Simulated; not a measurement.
Consider Cl···C2H5F (charge −1).

Input

```
crystal:
  periodic: [false, false, false]
  atoms:
    - {symbol: Cl, position_ang: [-2.644228, -0.447470, -1.464367]}
    - {symbol: C, position_ang: [0.077823, -0.425219, 0.663740]}
    - {symbol: C, position_ang: [0.541152, 0.561005, -0.364606]}
    - {symbol: F, position_ang: [1.055328, -0.591357, 1.669197]}
    - {symbol: H, position_ang: [-0.110554, -1.404244, 0.221471]}
    - {symbol: H, position_ang: [-0.841368, -0.094229, 1.148673]}
    - {symbol: H, position_ang: [0.722227, 1.541889, 0.084338]}
    - {symbol: H, position_ang: [-0.259851, 0.639508, -1.107338]}
    - {symbol: H, position_ang: [1.459570, 0.220017, -0.851109]}
basis:
  gaussian: {orbitals: "def2-TZVPPD.json"}
total_charge: -1
hamiltonian: {xc: pbe0, dispersion: d4}
output: {orbitals: {seedname: orbitals}}
```

Launched as:

```sh
dft run in.yaml --threads 4 --pin off --events-out ev --progress --plain --max-ram 9574MiB
```

The product side of a reaction path; geometry: PBE0-D4/def2-TZVPD.

Method: RKS PBE0-D4/def2-TZVPPD.

Predict the electron density and electron localisation function between the atoms.

Cl1···H8 (2.64 Å): the density falls to about 0.08 e/Å³ on the way; the ELF dips to about 0.05 between them: a non-bonded, intermolecular contact.
C–F (1.41 Å): ρ at the midpoint is about 1.9 e/Å³, with its minimum of 1.5 e/Å³ about 0.5 Å from C; the ELF peaks at about 0.85 between the atoms, as expected for a polar covalent bond.
C–C (1.50 Å): the density is about 1.8 e/Å³ at the midpoint; the ELF peaks at about 0.95 between the atoms (a shared electron pair).
C–H (1.10 Å): ρ at the midpoint is about 2 e/Å³; the ELF climbs to about 1 towards the hydrogen, as it does in any bond to H: a covalent bond by its length.

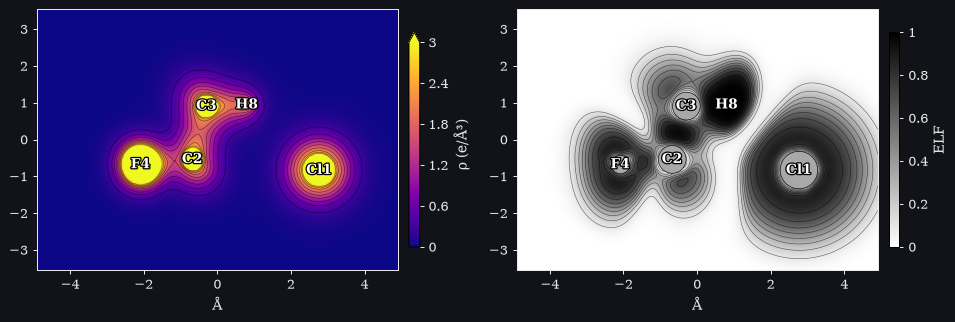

Computed electron density and electron localisation function on the plane of atoms C2, C3 and H8, in this order. Grey discs cover the atomic cores in the ELF map. 

Time and hardware: the PBE0-D4/def2-TZVPPD run behind this (9 atoms in its input) took 2.3 s (wall time) on 4 threads of Arm Neoverse V1. The host was shared with other jobs. The program was a development build.
